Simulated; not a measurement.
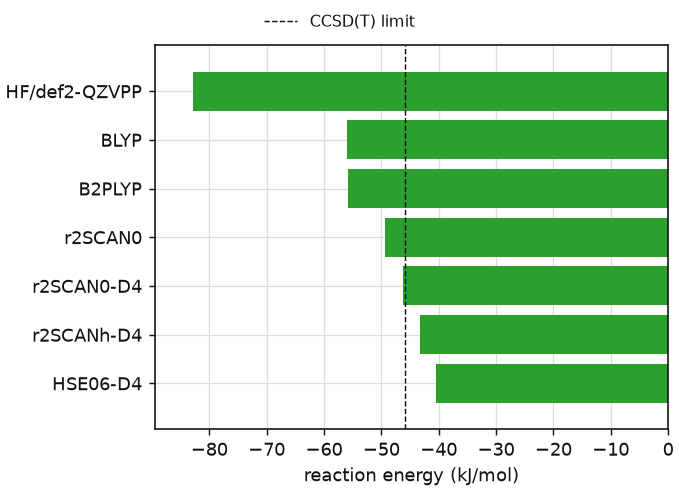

Electronic reaction energy of C₂H₁₀BNSi (CB(C)[SiH2]N) + H₂ ([H][H]) → C₂H₇B (CBC) + SiNH₅ (N[SiH3]) (SMILES in brackets) at several levels (functionals in def2-TZVPP unless a basis is named), isolated molecules at PBE0-D4 triple-zeta geometries, minima by their frequencies, no zero-point or thermal terms. The line is frozen-core CCSD(T) at the basis limit (MP2 extrapolated from triple and quadruple zeta, plus CCSD(T) less MP2 in a smaller set). B2PLYP holds a correlation term that converges slowly with the basis, so part of the distance to the limit is basis error. No dispersion term is added to BLYP, B2PLYP and r2SCAN0.

What range do the values span, the line included?

From −82.9 kJ/mol (HF/def2-QZVPP) to −40.4 kJ/mol (HSE06-D4).

Which level comes closest to the line (CCSD(T) limit), and which misses most?

Closest r2SCAN0-D4 (−46.2 kJ/mol), against −45.9 kJ/mol; farthest HF/def2-QZVPP (−82.9 kJ/mol).

Note: one conformer of each flexible molecule.
